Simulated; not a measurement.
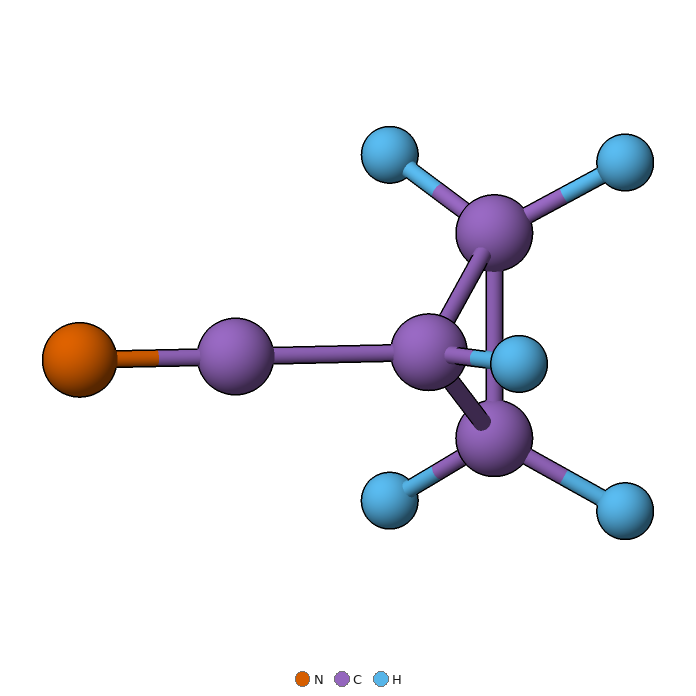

Source: calculation with the program.

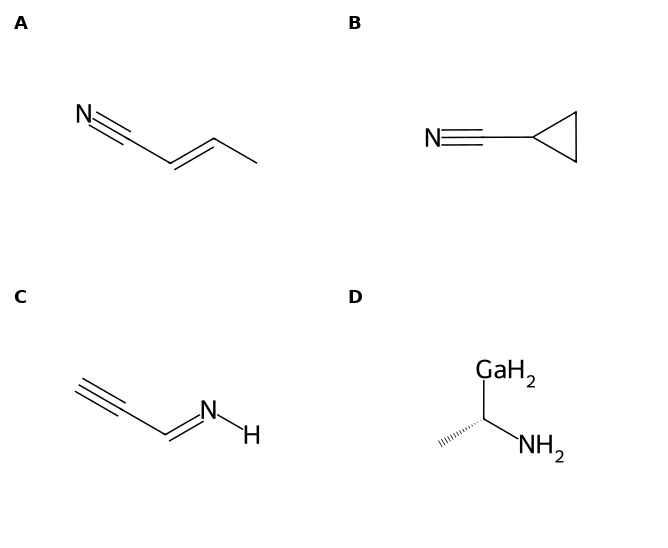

Which structural formula matches the 3D model?

Answer. B, `N#CC1CC1`.

Run times: 4 timed runs behind this took 11 to 58 s of wall time each, on 2 to 4 threads of various AMD EPYC, Arm Neoverse and Intel Xeon processors, plus one NVIDIA H100 GPU for one of the runs. Shared hosts and GPUs; development build.
